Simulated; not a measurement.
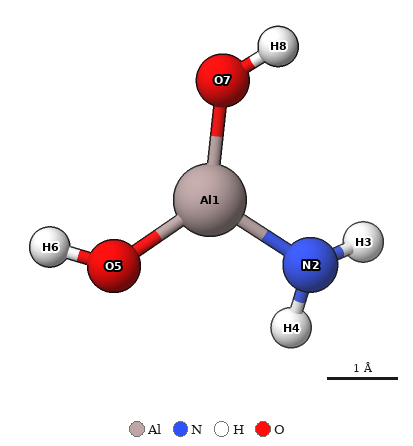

Figure 1. The starting structure (ball-and-stick view, seen at a tilt; atoms are numbered from 1 in the order of the input). Sticks mark near contacts. Bond lengths as drawn: Al–N 1.74 Å, Al–O 1.72 to 1.76 Å, H–N 1.03 to 1.05 Å and H–O 0.96 to 0.97 Å.

**Molecular dynamics, with input and output: AlNH$_{4}$O$_{2}$ (part 1 of 4)**

AlNH$_{4}$O$_{2}$, computed with RKS PBE-D4/6-31G*.

It belongs to a series of runs on one base structure; here: dynamics from the last frame of an earlier run. Figures and captions count atoms from 1; the log counts them from 0 in places.

**The input**
```yaml
crystal:
  periodic: [false, false, false]
  atoms:
    - { symbol: Al, position_ang: [0.123531, -0.204268, 0.059455] }
    - { symbol: "N", position_ang: [-0.215764, -0.184487, 1.765535] }
    - { symbol: H, position_ang: [-1.178081, -0.082081, 2.125687] }
    - { symbol: H, position_ang: [0.269384, 0.6472, 2.176785] }
    - { symbol: O, position_ang: [1.687609, 0.37855, -0.338826] }
    - { symbol: H, position_ang: [1.971348, 0.706413, -1.20604] }
    - { symbol: O, position_ang: [-0.914407, -1.184652, -0.962912] }
    - { symbol: H, position_ang: [-1.564396, -1.834954, -0.704089] }
basis:
  gaussian: { orbitals: "6-31G*" }
hamiltonian:
  xc: pbe
  dispersion: d4
md:
  timestep: 0.25
  n_steps: 100
  ensemble: nve
  temperature: 400.0
  initial_velocities: maxwell_boltzmann
  seed: 957843
  masses: [{ species: H, mass: 2.014 }]
```

Launch command:
```bash
dft run input.yaml --threads 1 --pin off --max-ram 2048MiB --backend cpu --events-out ev --progress --plain --runs-dir out
```

**The program's output**
```
Engine: dft, aarch64-unknown-linux-gnu
Functional definition: PBE
  parameter kappa = 0.804
  parameter beta = 0.06672455060314922
  exchange = pbe_x(kappa = kappa, mu = beta*pi^2/3)
  correlation = pbe_c(beta = beta)
838 factors; their error is unknown
mean field evaluation 1: about -12219.4675 eV, gradient 1.0e2 eV
mean field evaluation 2: about -12149.2178 eV, gradient 1.9e2 eV
mean field evaluation 4: about -12238.5218 eV, gradient 8.3e0 eV
mean field evaluation 8: about -12238.6878 eV, gradient 1.4e-1 eV
mean field evaluation 16: about -12238.6583 eV, gradient 5.5e-5 eV
mean field -12238.65832874 eV, -449.7623979208 hartree, gradient 5.5e-5 eV, S^2 0.000000; 0 other end points of the search recorded, 0 dependent functions left out
the calculation of the forces begins
reference -12238.65837427 eV, -449.7623995940 hartree; 20, 20 occupied and 52, 52 virtual orbitals, 838 factors
md step     0: t =     0.00 fs  T =   400.0 K  F+E_penalty+E_count = -12238.77772568 eV  E_kin = 0.310224 eV  conserved = -12238.46750168 eV  (25 SCF iters)
these checks for a lower state are left out or cut short: starts, cluster_reference, orbital_swaps, neighbouring_geometries, increment
838 factors; their error is unknown
mean field -12238.66510054 eV, -449.7626467797 hartree, gradient 6.1e-6 eV, S^2 0.000000; 0 other end points of the search recorded, 0 dependent functions left out
the calculation of the forces begins
reference -12238.66514605 eV, -449.7626484520 hartree; 20, 20 occupied and 52, 52 virtual orbitals, 838 factors
md step     1: t =     0.25 fs  T =   408.7 K  F+E_penalty+E_count = -12238.78451855 eV  E_kin = 0.316996 eV  conserved = -12238.46752268 eV  (29 SCF iters)
[... from here on the SCF iterations and repeated set-up lines of each step are left out, up to the last step ...]
md step     2: t =     0.50 fs  T =   413.4 K  F+E_penalty+E_count = -12238.78814507 eV  E_kin = 0.320614 eV  conserved = -12238.46753133 eV  (30 SCF iters)
md step     3: t =     0.75 fs  T =   413.8 K  F+E_penalty+E_count = -12238.78845774 eV  E_kin = 0.320930 eV  conserved = -12238.46752769 eV  (30 SCF iters)
md step     4: t =     1.00 fs  T =   410.0 K  F+E_penalty+E_count = -12238.78550738 eV  E_kin = 0.317995 eV  conserved = -12238.46751232 eV  (30 SCF iters)
md step     5: t =     1.25 fs  T =   402.4 K  F+E_penalty+E_count = -12238.77953402 eV  E_kin = 0.312048 eV  conserved = -12238.46748642 eV  (31 SCF iters)
md step     6: t =     1.50 fs  T =   391.3 K  F+E_penalty+E_count = -12238.77094915 eV  E_kin = 0.303498 eV  conserved = -12238.46745134 eV  (31 SCF iters)
md step     7: t =     1.75 fs  T =   377.7 K  F+E_penalty+E_count = -12238.76031214 eV  E_kin = 0.292903 eV  conserved = -12238.46740903 eV  (30 SCF iters)
md step     8: t =     2.00 fs  T =   362.2 K  F+E_penalty+E_count = -12238.74830015 eV  E_kin = 0.280938 eV  conserved = -12238.46736166 eV  (30 SCF iters)
md step     9: t =     2.25 fs  T =   346.0 K  F+E_penalty+E_count = -12238.73567340 eV  E_kin = 0.268362 eV  conserved = -12238.46731147 eV  (30 SCF iters)
md step    10: t =     2.50 fs  T =   330.1 K  F+E_penalty+E_count = -12238.72323685 eV  E_kin = 0.255976 eV  conserved = -12238.46726112 eV  (30 SCF iters)
md step    11: t =     2.75 fs  T =   315.4 K  F+E_penalty+E_count = -12238.71179804 eV  E_kin = 0.244585 eV  conserved = -12238.46721324 eV  (31 SCF iters)
md step    12: t =     3.00 fs  T =   302.9 K  F+E_penalty+E_count = -12238.70212382 eV  E_kin = 0.234953 eV  conserved = -12238.46717061 eV  (30 SCF iters)
md step    13: t =     3.25 fs  T =   293.7 K  F+E_penalty+E_count = -12238.69489667 eV  E_kin = 0.227761 eV  conserved = -12238.46713582 eV  (23 SCF iters)
md step    14: t =     3.50 fs  T =   288.3 K  F+E_penalty+E_count = -12238.69067354 eV  E_kin = 0.223562 eV  conserved = -12238.46711106 eV  (23 SCF iters)
md step    15: t =     3.75 fs  T =   287.2 K  F+E_penalty+E_count = -12238.68984996 eV  E_kin = 0.222752 eV  conserved = -12238.46709817 eV  (23 SCF iters)
md step    16: t =     4.00 fs  T =   290.8 K  F+E_penalty+E_count = -12238.69263159 eV  E_kin = 0.225533 eV  conserved = -12238.46709832 eV  (23 SCF iters)
md step    17: t =     4.25 fs  T =   299.0 K  F+E_penalty+E_count = -12238.69901602 eV  E_kin = 0.231904 eV  conserved = -12238.46711171 eV  (27 SCF iters)
md step    18: t =     4.50 fs  T =   311.6 K  F+E_penalty+E_count = -12238.70878795 eV  E_kin = 0.241650 eV  conserved = -12238.46713829 eV  (23 SCF iters)
md step    19: t =     4.75 fs  T =   328.0 K  F+E_penalty+E_count = -12238.72152578 eV  E_kin = 0.254349 eV  conserved = -12238.46717647 eV  (31 SCF iters)
md step    20: t =     5.00 fs  T =   347.4 K  F+E_penalty+E_count = -12238.73662418 eV  E_kin = 0.269400 eV  conserved = -12238.46722414 eV  (31 SCF iters)
md step    21: t =     5.25 fs  T =   368.8 K  F+E_penalty+E_count = -12238.75332823 eV  E_kin = 0.286050 eV  conserved = -12238.46727863 eV  (31 SCF iters)
md step    22: t =     5.50 fs  T =   391.3 K  F+E_penalty+E_count = -12238.77077819 eV  E_kin = 0.303442 eV  conserved = -12238.46733627 eV  (31 SCF iters)
md step    23: t =     5.75 fs  T =   413.5 K  F+E_penalty+E_count = -12238.78806386 eV  E_kin = 0.320670 eV  conserved = -12238.46739357 eV  (31 SCF iters)
md step    24: t =     6.00 fs  T =   434.3 K  F+E_penalty+E_count = -12238.80428222 eV  E_kin = 0.336835 eV  conserved = -12238.46744674 eV  (31 SCF iters)
md step    25: t =     6.25 fs  T =   452.7 K  F+E_penalty+E_count = -12238.81859715 eV  E_kin = 0.351105 eV  conserved = -12238.46749222 eV  (31 SCF iters)
md step    26: t =     6.50 fs  T =   467.8 K  F+E_penalty+E_count = -12238.83029614 eV  E_kin = 0.362769 eV  conserved = -12238.46752682 eV  (31 SCF iters)
md step    27: t =     6.75 fs  T =   478.7 K  F+E_penalty+E_count = -12238.83884055 eV  E_kin = 0.371292 eV  conserved = -12238.46754806 eV  (31 SCF iters)
md step    28: t =     7.00 fs  T =   485.3 K  F+E_penalty+E_count = -12238.84390520 eV  E_kin = 0.376351 eV  conserved = -12238.46755417 eV  (31 SCF iters)
md step    29: t =     7.25 fs  T =   487.2 K  F+E_penalty+E_count = -12238.84540483 eV  E_kin = 0.377860 eV  conserved = -12238.46754447 eV  (31 SCF iters)
md step    30: t =     7.50 fs  T =   484.8 K  F+E_penalty+E_count = -12238.84350352 eV  E_kin = 0.375984 eV  conserved = -12238.46751952 eV  (31 SCF iters)
md step    31: t =     7.75 fs  T =   478.5 K  F+E_penalty+E_count = -12238.83860586 eV  E_kin = 0.371125 eV  conserved = -12238.46748109 eV  (31 SCF iters)
md step    32: t =     8.00 fs  T =   469.2 K  F+E_penalty+E_count = -12238.83132871 eV  E_kin = 0.363897 eV  conserved = -12238.46743198 eV  (31 SCF iters)
md step    33: t =     8.25 fs  T =   457.8 K  F+E_penalty+E_count = -12238.82245536 eV  E_kin = 0.355079 eV  conserved = -12238.46737603 eV  (31 SCF iters)
md step    34: t =     8.50 fs  T =   445.6 K  F+E_penalty+E_count = -12238.81287457 eV  E_kin = 0.345557 eV  conserved = -12238.46731788 eV  (31 SCF iters)
md step    35: t =     8.75 fs  T =   433.6 K  F+E_penalty+E_count = -12238.80350907 eV  E_kin = 0.336247 eV  conserved = -12238.46726210 eV  (26 SCF iters)
md step    36: t =     9.00 fs  T =   423.0 K  F+E_penalty+E_count = -12238.79524184 eV  E_kin = 0.328028 eV  conserved = -12238.46721350 eV  (30 SCF iters)
md step    37: t =     9.25 fs  T =   414.8 K  F+E_penalty+E_count = -12238.78884448 eV  E_kin = 0.321669 eV  conserved = -12238.46717553 eV  (30 SCF iters)
md step    38: t =     9.50 fs  T =   409.7 K  F+E_penalty+E_count = -12238.78491900 eV  E_kin = 0.317768 eV  conserved = -12238.46715095 eV  (30 SCF iters)
md step    39: t =     9.75 fs  T =   408.4 K  F+E_penalty+E_count = -12238.78385527 eV  E_kin = 0.316714 eV  conserved = -12238.46714109 eV  (30 SCF iters)
md step    40: t =    10.00 fs  T =   410.9 K  F+E_penalty+E_count = -12238.78581010 eV  E_kin = 0.318664 eV  conserved = -12238.46714584 eV  (30 SCF iters)
md step    41: t =    10.25 fs  T =   417.2 K  F+E_penalty+E_count = -12238.79070863 eV  E_kin = 0.323545 eV  conserved = -12238.46716374 eV  (30 SCF iters)
md step    42: t =    10.50 fs  T =   426.9 K  F+E_penalty+E_count = -12238.79826615 eV  E_kin = 0.331074 eV  conserved = -12238.46719227 eV  (30 SCF iters)
md step    43: t =    10.75 fs  T =   439.4 K  F+E_penalty+E_count = -12238.80802689 eV  E_kin = 0.340799 eV  conserved = -12238.46722833 eV  (30 SCF iters)
md step    44: t =    11.00 fs  T =   454.1 K  F+E_penalty+E_count = -12238.81941321 eV  E_kin = 0.352145 eV  conserved = -12238.46726833 eV  (30 SCF iters)
md step    45: t =    11.25 fs  T =   469.9 K  F+E_penalty+E_count = -12238.83178044 eV  E_kin = 0.364471 eV  conserved = -12238.46730902 eV  (30 SCF iters)
md step    46: t =    11.50 fs  T =   486.3 K  F+E_penalty+E_count = -12238.84446978 eV  E_kin = 0.377122 eV  conserved = -12238.46734746 eV  (30 SCF iters)
md step    47: t =    11.75 fs  T =   502.2 K  F+E_penalty+E_count = -12238.85685539 eV  E_kin = 0.389474 eV  conserved = -12238.46738124 eV  (30 SCF iters)
md step    48: t =    12.00 fs  T =   517.0 K  F+E_penalty+E_count = -12238.86838215 eV  E_kin = 0.400973 eV  conserved = -12238.46740875 eV  (30 SCF iters)
md step    49: t =    12.25 fs  T =   530.1 K  F+E_penalty+E_count = -12238.87859197 eV  E_kin = 0.411163 eV  conserved = -12238.46742923 eV  (30 SCF iters)
md step    50: t =    12.50 fs  T =   541.2 K  F+E_penalty+E_count = -12238.88713835 eV  E_kin = 0.419696 eV  conserved = -12238.46744239 eV  (30 SCF iters)
md step    51: t =    12.75 fs  T =   549.7 K  F+E_penalty+E_count = -12238.89379128 eV  E_kin = 0.426343 eV  conserved = -12238.46744863 eV  (30 SCF iters)
md step    52: t =    13.00 fs  T =   555.7 K  F+E_penalty+E_count = -12238.89843322 eV  E_kin = 0.430985 eV  conserved = -12238.46744856 eV  (30 SCF iters)
md step    53: t =    13.25 fs  T =   559.1 K  F+E_penalty+E_count = -12238.90104971 eV  E_kin = 0.433607 eV  conserved = -12238.46744307 eV  (26 SCF iters)
md step    54: t =    13.50 fs  T =   560.0 K  F+E_penalty+E_count = -12238.90171635 eV  E_kin = 0.434283 eV  conserved = -12238.46743311 eV  (29 SCF iters)
md step    55: t =    13.75 fs  T =   558.5 K  F+E_penalty+E_count = -12238.90058445 eV  E_kin = 0.433165 eV  conserved = -12238.46741944 eV  (29 SCF iters)
md step    56: t =    14.00 fs  T =   555.0 K  F+E_penalty+E_count = -12238.89786765 eV  E_kin = 0.430465 eV  conserved = -12238.46740298 eV  (29 SCF iters)
md step    57: t =    14.25 fs  T =   549.9 K  F+E_penalty+E_count = -12238.89382888 eV  E_kin = 0.426445 eV  conserved = -12238.46738420 eV  (29 SCF iters)
md step    58: t =    14.50 fs  T =   543.4 K  F+E_penalty+E_count = -12238.88877009 eV  E_kin = 0.421407 eV  conserved = -12238.46736355 eV  (29 SCF iters)
md step    59: t =    14.75 fs  T =   536.0 K  F+E_penalty+E_count = -12238.88302329 eV  E_kin = 0.415682 eV  conserved = -12238.46734177 eV  (29 SCF iters)
md step    60: t =    15.00 fs  T =   528.2 K  F+E_penalty+E_count = -12238.87694134 eV  E_kin = 0.409622 eV  conserved = -12238.46731917 eV  (29 SCF iters)
md step    61: t =    15.25 fs  T =   520.4 K  F+E_penalty+E_count = -12238.87088992 eV  E_kin = 0.403594 eV  conserved = -12238.46729632 eV  (29 SCF iters)
md step    62: t =    15.50 fs  T =   513.1 K  F+E_penalty+E_count = -12238.86523757 eV  E_kin = 0.397964 eV  conserved = -12238.46727392 eV  (29 SCF iters)
md step    63: t =    15.75 fs  T =   506.8 K  F+E_penalty+E_count = -12238.86034370 eV  E_kin = 0.393091 eV  conserved = -12238.46725285 eV  (29 SCF iters)
md step    64: t =    16.00 fs  T =   502.0 K  F+E_penalty+E_count = -12238.85654403 eV  E_kin = 0.389310 eV  conserved = -12238.46723420 eV  (29 SCF iters)
md step    65: t =    16.25 fs  T =   498.9 K  F+E_penalty+E_count = -12238.85413327 eV  E_kin = 0.386914 eV  conserved = -12238.46721917 eV  (29 SCF iters)
md step    66: t =    16.50 fs  T =   497.9 K  F+E_penalty+E_count = -12238.85334589 eV  E_kin = 0.386137 eV  conserved = -12238.46720906 eV  (29 SCF iters)
md step    67: t =    16.75 fs  T =   499.2 K  F+E_penalty+E_count = -12238.85433637 eV  E_kin = 0.387131 eV  conserved = -12238.46720513 eV  (29 SCF iters)
md step    68: t =    17.00 fs  T =   502.8 K  F+E_penalty+E_count = -12238.85716049 eV  E_kin = 0.389952 eV  conserved = -12238.46720823 eV  (29 SCF iters)
md step    69: t =    17.25 fs  T =   508.7 K  F+E_penalty+E_count = -12238.86176129 eV  E_kin = 0.394542 eV  conserved = -12238.46721906 eV  (29 SCF iters)
md step    70: t =    17.50 fs  T =   516.7 K  F+E_penalty+E_count = -12238.86796067 eV  E_kin = 0.400723 eV  conserved = -12238.46723763 eV  (29 SCF iters)
md step    71: t =    17.75 fs  T =   526.3 K  F+E_penalty+E_count = -12238.87546041 eV  E_kin = 0.408197 eV  conserved = -12238.46726325 eV  (26 SCF iters)
md step    72: t =    18.00 fs  T =   537.1 K  F+E_penalty+E_count = -12238.88385364 eV  E_kin = 0.416559 eV  conserved = -12238.46729449 eV  (29 SCF iters)
md step    73: t =    18.25 fs  T =   548.4 K  F+E_penalty+E_count = -12238.89264741 eV  E_kin = 0.425318 eV  conserved = -12238.46732930 eV  (29 SCF iters)
md step    74: t =    18.50 fs  T =   559.5 K  F+E_penalty+E_count = -12238.90129554 eV  E_kin = 0.433930 eV  conserved = -12238.46736505 eV  (29 SCF iters)
md step    75: t =    18.75 fs  T =   569.7 K  F+E_penalty+E_count = -12238.90923961 eV  E_kin = 0.441841 eV  conserved = -12238.46739885 eV  (29 SCF iters)
md step    76: t =    19.00 fs  T =   578.3 K  F+E_penalty+E_count = -12238.91595410 eV  E_kin = 0.448526 eV  conserved = -12238.46742776 eV  (29 SCF iters)
md step    77: t =    19.25 fs  T =   584.8 K  F+E_penalty+E_count = -12238.92099157 eV  E_kin = 0.453542 eV  conserved = -12238.46744924 eV  (29 SCF iters)
md step    78: t =    19.50 fs  T =   588.7 K  F+E_penalty+E_count = -12238.92402209 eV  E_kin = 0.456561 eV  conserved = -12238.46746132 eV  (29 SCF iters)
md step    79: t =    19.75 fs  T =   589.8 K  F+E_penalty+E_count = -12238.92486289 eV  E_kin = 0.457400 eV  conserved = -12238.46746300 eV  (29 SCF iters)
md step    80: t =    20.00 fs  T =   588.0 K  F+E_penalty+E_count = -12238.92349371 eV  E_kin = 0.456039 eV  conserved = -12238.46745423 eV  (29 SCF iters)
md step    81: t =    20.25 fs  T =   583.6 K  F+E_penalty+E_count = -12238.92005652 eV  E_kin = 0.452620 eV  conserved = -12238.46743624 eV  (29 SCF iters)
md step    82: t =    20.50 fs  T =   576.9 K  F+E_penalty+E_count = -12238.91483810 eV  E_kin = 0.447427 eV  conserved = -12238.46741092 eV  (29 SCF iters)
md step    83: t =    20.75 fs  T =   568.4 K  F+E_penalty+E_count = -12238.90823932 eV  E_kin = 0.440858 eV  conserved = -12238.46738095 eV  (29 SCF iters)
md step    84: t =    21.00 fs  T =   558.8 K  F+E_penalty+E_count = -12238.90073348 eV  E_kin = 0.433384 eV  conserved = -12238.46734935 eV  (29 SCF iters)
md step    85: t =    21.25 fs  T =   548.6 K  F+E_penalty+E_count = -12238.89281937 eV  E_kin = 0.425500 eV  conserved = -12238.46731913 eV  (29 SCF iters)
md step    86: t =    21.50 fs  T =   538.6 K  F+E_penalty+E_count = -12238.88497486 eV  E_kin = 0.417682 eV  conserved = -12238.46729290 eV  (29 SCF iters)
md step    87: t =    21.75 fs  T =   529.1 K  F+E_penalty+E_count = -12238.87761602 eV  E_kin = 0.410343 eV  conserved = -12238.46727263 eV  (29 SCF iters)
md step    88: t =    22.00 fs  T =   520.7 K  F+E_penalty+E_count = -12238.87106621 eV  E_kin = 0.403807 eV  conserved = -12238.46725947 eV  (29 SCF iters)
md step    89: t =    22.25 fs  T =   513.5 K  F+E_penalty+E_count = -12238.86553763 eV  E_kin = 0.398284 eV  conserved = -12238.46725373 eV  (26 SCF iters)
md step    90: t =    22.50 fs  T =   507.9 K  F+E_penalty+E_count = -12238.86112600 eV  E_kin = 0.393871 eV  conserved = -12238.46725490 eV  (29 SCF iters)
md step    91: t =    22.75 fs  T =   503.6 K  F+E_penalty+E_count = -12238.85781772 eV  E_kin = 0.390556 eV  conserved = -12238.46726186 eV  (29 SCF iters)
md step    92: t =    23.00 fs  T =   500.6 K  F+E_penalty+E_count = -12238.85550682 eV  E_kin = 0.388234 eV  conserved = -12238.46727305 eV  (29 SCF iters)
md step    93: t =    23.25 fs  T =   498.6 K  F+E_penalty+E_count = -12238.85401904 eV  E_kin = 0.386732 eV  conserved = -12238.46728672 eV  (29 SCF iters)
md step    94: t =    23.50 fs  T =   497.5 K  F+E_penalty+E_count = -12238.85313885 eV  E_kin = 0.385838 eV  conserved = -12238.46730106 eV  (29 SCF iters)
md step    95: t =    23.75 fs  T =   496.8 K  F+E_penalty+E_count = -12238.85263684 eV  E_kin = 0.385322 eV  conserved = -12238.46731456 eV  (29 SCF iters)
md step    96: t =    24.00 fs  T =   496.4 K  F+E_penalty+E_count = -12238.85229375 eV  E_kin = 0.384968 eV  conserved = -12238.46732604 eV  (29 SCF iters)
md step    97: t =    24.25 fs  T =   495.9 K  F+E_penalty+E_count = -12238.85191953 eV  E_kin = 0.384585 eV  conserved = -12238.46733470 eV  (31 SCF iters)
md step    98: t =    24.50 fs  T =   495.2 K  F+E_penalty+E_count = -12238.85136598 eV  E_kin = 0.384026 eV  conserved = -12238.46734023 eV  (30 SCF iters)
md step    99: t =    24.75 fs  T =   494.1 K  F+E_penalty+E_count = -12238.85053269 eV  E_kin = 0.383190 eV  conserved = -12238.46734271 eV  (30 SCF iters)
these checks for a lower state are left out or cut short: starts, cluster_reference, orbital_swaps, neighbouring_geometries, increment
838 factors; their error is unknown
mean field evaluation 800: about -12238.7341 eV, gradient 7.7e-4 eV
mean field -12238.73408029 eV, -449.7651817389 hartree, gradient 4.6e-6 eV, S^2 0.000000; 0 other end points of the search recorded, 0 dependent functions left out
the calculation of the forces begins
reference -12238.73412369 eV, -449.7651833338 hartree; 20, 20 occupied and 52, 52 virtual orbitals, 838 factors
838 factors; their error is unknown
mean field -12238.73408029 eV, -449.7651817389 hartree, gradient 7.6e-6 eV, S^2 0.000000; 1 other end points of the search recorded, 0 dependent functions left out
the calculation of the forces begins
reference -12238.73412369 eV, -449.7651833338 hartree; 20, 20 occupied and 52, 52 virtual orbitals, 838 factors
md step   100: t =    25.00 fs  T =   492.6 K  F+E_penalty+E_count = -12238.84936665 eV  E_kin = 0.382024 eV  conserved = -12238.46734250 eV  (26 SCF iters)
```

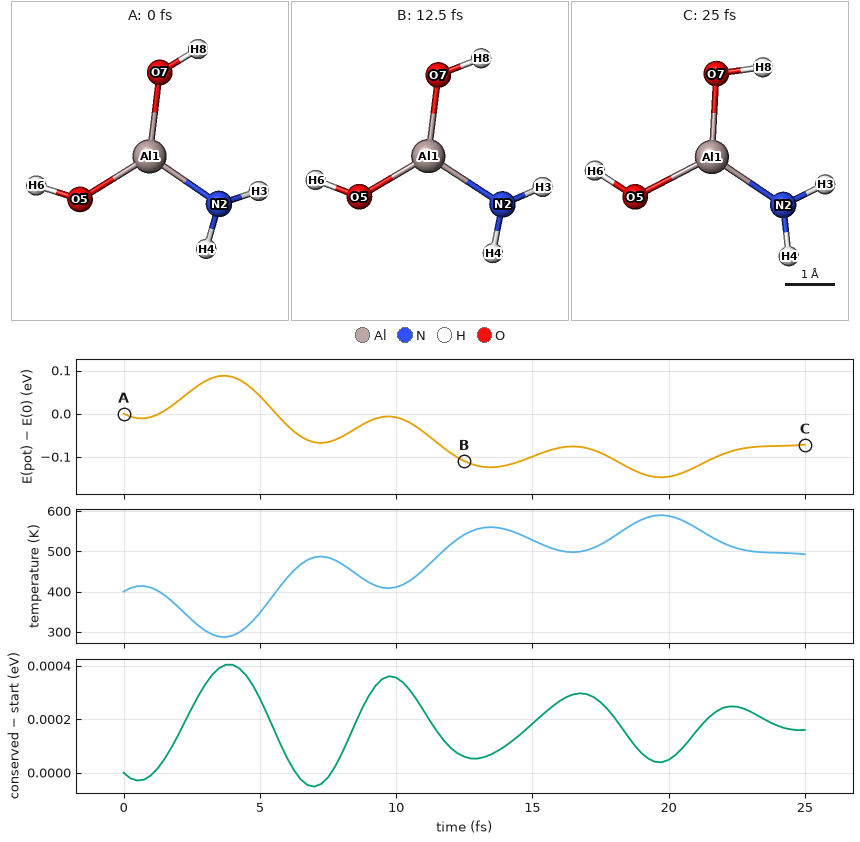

Figure 2. Frames of the molecular dynamics (ball-and-stick, seen at a tilt) above the curves, on which the letters mark them. The trajectory kept here has 101 frames over 25 fs. The temperature starts at 400 K, ranges from 287 to 590 K and averages 533 K over the second half. The potential energy ends 0.072 eV below its first value. The conserved quantity stays within 0.00046 eV. After an unweighted best fit of the last frame on the first, the root-mean-square displacement is 0.28 Å.

Time and hardware: the PBE-D4/6-31G* dynamics run behind this (8 atoms in its input) took 3 min on one thread of Arm Neoverse V2, with a peak memory of 0.12 GiB. The host was shared, and the program was a development build.
